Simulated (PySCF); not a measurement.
## Electronic structure of BiBr (triplet) in real space

```xyz
2

Bi    0.0000    0.0000   -0.7100
Br    0.0000    0.0000    1.8800
```

Core potentials replace the inner electrons of Bi.

The calculation used PySCF, PBE0/def2-TZVPP, non-relativistic Hamiltonian with scalar-relativistic core potentials where named, at a bond length of 2.590 Å.

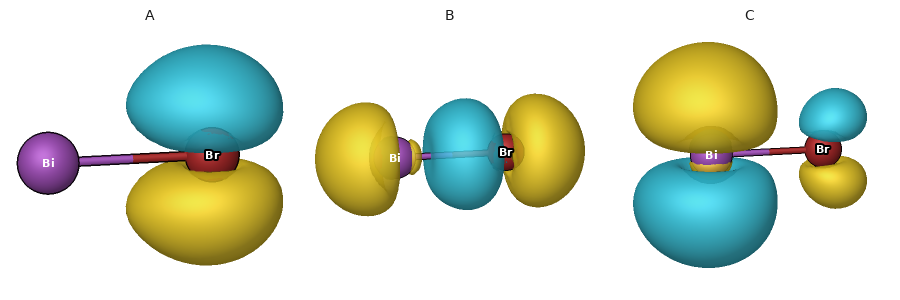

Figure 1. Three frontier β-spin orbitals, each drawn at the value that holds 80 % of its norm (yellow and cyan are the two phases), in no order; of a degenerate pair one member is drawn.

> Name the orbitals and rank them from lowest to highest energy.

Orbital B: σ, occupied in this spin, −9.15 eV; shared between the atoms (Bi 30 %, Br 70 %).
Orbital A: π, occupied in this spin, −8.32 eV; mainly on Br (95 %).
Orbital C: π, empty in this spin, −2.95 eV; mainly on Bi (95 %).

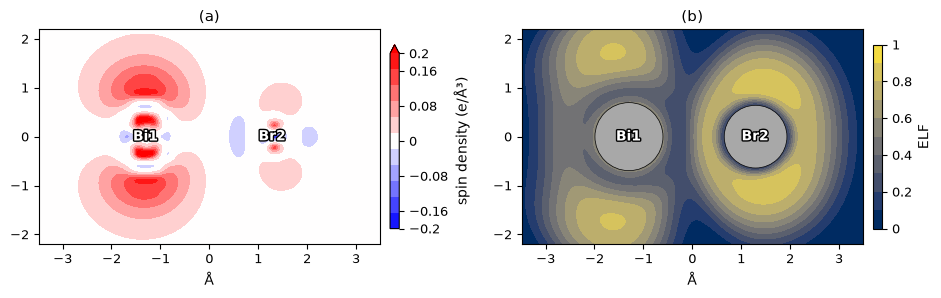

Figure 2. (a) spin density; (b) ELF on a plane that holds the molecular axis. Grey discs cover the atomic cores in the ELF map.

> Describe what can be read from this map.

Atoms in the plane: Bi and Br. Bi–Br (2.59 Å): the ELF peaks at about 0.75 in the valence shell of Br, 1.0 Å from its nucleus, and drops to about 0.25 between the two atoms. The ELF also peaks beside Br2, away from the bonds: non-bonding electrons, paired or unpaired. The unpaired spin (2 electrons) lies mostly on Bi1 (about 1.9) and Br2 (about 0.1), in electrons by Hirshfeld's partition.

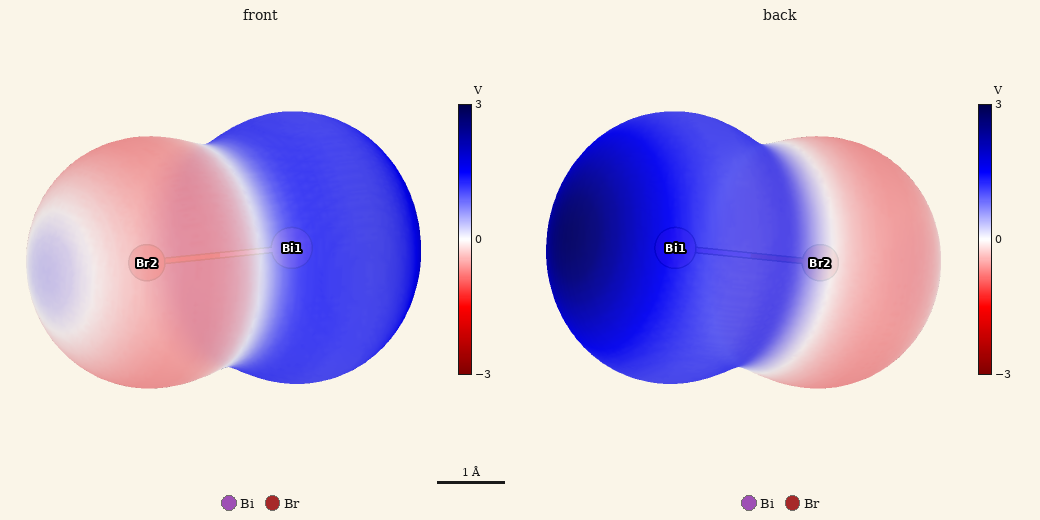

Figure 3. The molecular electrostatic potential painted on the density surface at 0.004 e/bohr³, seen from the front and from behind; the colour scale runs from red (negative) to blue (positive).

> Describe the electrostatic potential map.

The most negative region (about −0.6 V, or −14 kcal/mol for a unit charge) lies over Br2, the most positive (about +2.8 V, or +65 kcal/mol for a unit charge) over Bi1. Br2 shows a σ-hole: about +0.3 V at the tip opposite its bond, against about −0.6 V, or −14 kcal/mol for a unit charge on its flanks.
